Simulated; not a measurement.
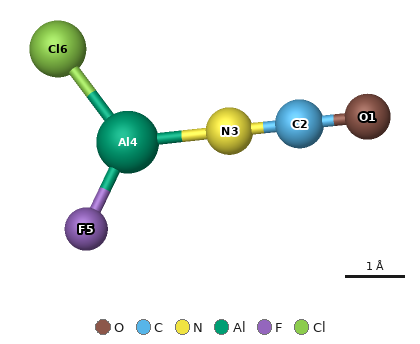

Figure 1. The structure as given in the input (ball-and-stick view, seen at a tilt; atoms are numbered from 1 in the order of the input). Sticks mark near contacts. Bond lengths as drawn: Al–Cl 2.09 Å, Al–F 1.66 Å, Al–N 1.76 Å, C–N 1.21 Å and C–O 1.18 Å.

# Run report: CAlClFNO, frequency calculation

The run: frequency calculation of CAlClFNO, SMILES O=C=[N][Al]([F])[Cl]. Method and program: PBE/def2-SVP, RKS.

The geometry was optimised with PBE/def2-SVP. Figures and captions count atoms from 1; the log counts them from 0 in places.

**Output**
```
Functional definition: PBE
  name "PBE"
  parameter kappa = 0.804
  parameter beta = 0.06672455060314922
  exchange = pbe_x(kappa = kappa, mu = beta*pi^2/3)
  correlation = pbe_c(beta = beta)
1009 factors; their error is unknown
mean field evaluation 1: about -26379.0450 eV, gradient 7.0e1 eV
mean field evaluation 2: about -26353.8583 eV, gradient 1.3e2 eV
mean field evaluation 4: about -26387.7740 eV, gradient 1.0e1 eV
mean field evaluation 8: about -26387.9735 eV, gradient 1.2e-1 eV
mean field evaluation 16: about -26387.9187 eV, gradient 6.4e-5 eV
mean field -26387.91866900 eV, -969.7381247121 hartree, gradient 6.4e-5 eV, S^2 0.000000; 0 other end points of the search recorded, 0 dependent functions left out
the calculation of the forces begins
reference -26387.91870340 eV, -969.7381259764 hartree; 30, 30 occupied and 62, 62 virtual orbitals, 1009 factors
these checks for a lower state are left out or cut short: stability, starts, cluster_reference, orbital_swaps, neighbouring_geometries, increment
1009 factors; their error is unknown
mean field -26387.91855841 eV, -969.7381206478 hartree, gradient 1.5e-6 eV, S^2 0.000000; 0 other end points of the search recorded, 0 dependent functions left out
[... from here on the field's lines of each further geometry are left out, up to the last ...]
the calculation of the forces begins
reference -26387.91869241 eV, -969.7381255724 hartree; 30, 30 occupied and 62, 62 virtual orbitals, 1009 factors
these checks for a lower state are left out or cut short: stability, starts, cluster_reference, orbital_swaps, neighbouring_geometries, increment
1009 factors; their error is unknown
mean field -26387.91865833 eV, -969.7381243199 hartree, gradient 2.9e-6 eV, S^2 0.000000; 0 other end points of the search recorded, 0 dependent functions left out
the calculation of the forces begins
reference -26387.91869273 eV, -969.7381255842 hartree; 30, 30 occupied and 62, 62 virtual orbitals, 1009 factors
Total energy: -26387.91870340 eV, -969.7381259764 hartree
Atom 0 at    -1.743629    -0.377333     2.390299 Å, force     0.000108    -0.000009    -0.000107 eV/Å
Atom 1 at    -1.050543    -0.252520     1.444146 Å, force    -0.000081    -0.000027     0.000032 eV/Å
Atom 2 at    -0.337391    -0.122124     0.470272 Å, force     0.000001    -0.000026     0.000059 eV/Å
Atom 3 at     0.699039     0.057357    -0.943419 Å, force    -0.000059     0.000048     0.000048 eV/Å
Atom 4 at     1.376666    -1.297613    -1.633841 Å, force    -0.000016    -0.000051     0.000036 eV/Å
Atom 5 at     1.097956     1.928233    -1.773757 Å, force     0.000047     0.000064    -0.000068 eV/Å
Dipole moment:     0.041885     0.084567    -0.069406 e Å
Vibrations: 55.56 88.73 177.47 230.67 252.73 439.17 592.57 604.11 657.49 885.62 1474.61 2389.85 cm⁻¹, zero-point energy 0.486549 eV
```

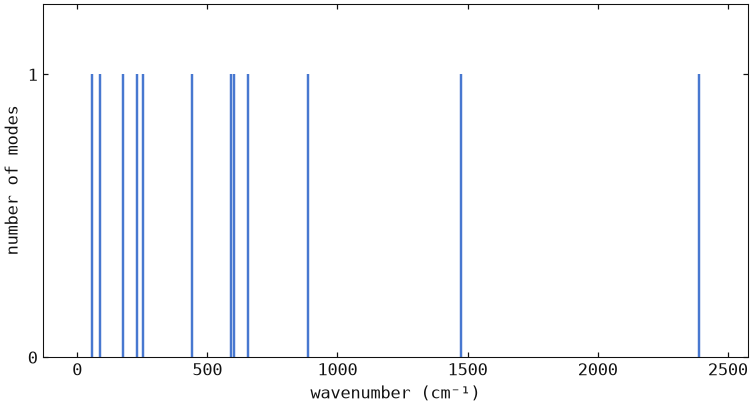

Figure 2. Harmonic vibrational wavenumbers from the force constants; neighbouring modes closer than 11 cm⁻¹ are counted in one stick. 12 modes from 56 to 2390 cm⁻¹, none imaginary.

This output came from the following input.

**Input file**
```yaml
crystal:
  periodic: [false, false, false]
  atoms:
    - {symbol: O, position_ang: [-1.743629, -0.377333, 2.390299]}
    - {symbol: C, position_ang: [-1.050543, -0.252520, 1.444146]}
    - {symbol: "N", position_ang: [-0.337391, -0.122124, 0.470272]}
    - {symbol: Al, position_ang: [0.699039, 0.057357, -0.943419]}
    - {symbol: F, position_ang: [1.376666, -1.297613, -1.633841]}
    - {symbol: Cl, position_ang: [1.097956, 1.928233, -1.773757]}
basis:
  gaussian:
    orbitals: def2-SVP
hamiltonian:
  xc: pbe
phonons:
  temperatures: {t_min: 298.15, t_max: 298.15, t_step: 1}
```

Run as:
```bash
dft run in.yaml --threads 1 --pin off --max-ram 3480MiB --events-out events.jsonl --progress --plain --runs-dir runs
```

**Summary**

| quantity | value |
| --- | --- |
| outcome | converged |
| total energy | −969.738126 hartree |
| basis functions | 92 |
| largest force | 0.000 eV/Å |
| zero-point energy | 0.017880 hartree |
| dipole moment | 0.56 D |
| wavenumbers, lowest and highest | 56 and 2390 cm⁻¹ |
| hardware | 1 thread of Arm Neoverse V2, 24 GiB of memory available, shared host |
| wall time | 50 s |
| peak memory | 0.12 GiB |
